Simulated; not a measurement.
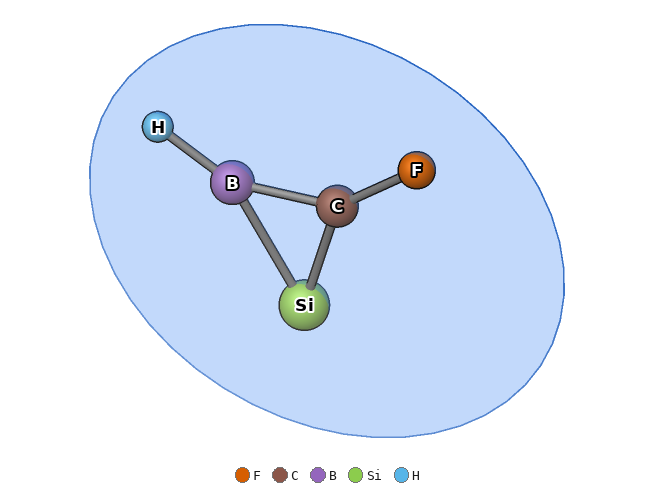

All proper rotation axes (lines) and mirror planes (discs) of the structure are drawn in. Depth is shown by fading: the farther an atom, the more it takes the colour of the background. State: charge −1, singlet. Computed geometry: PBE-D4/def2-SVPD optimisation. No frequency run is at hand to confirm it as a minimum.

> Name the symmetry elements and the point group.

It has 1 mirror plane. Point group Cs. The group has 2 operations. The geometry is achiral, and symmetry allows a dipole moment.

The run behind this (5 atoms in its input) took 11 s of wall time on 2 threads of Intel Xeon Platinum 8259CL. The host was shared, and the program was a development build.
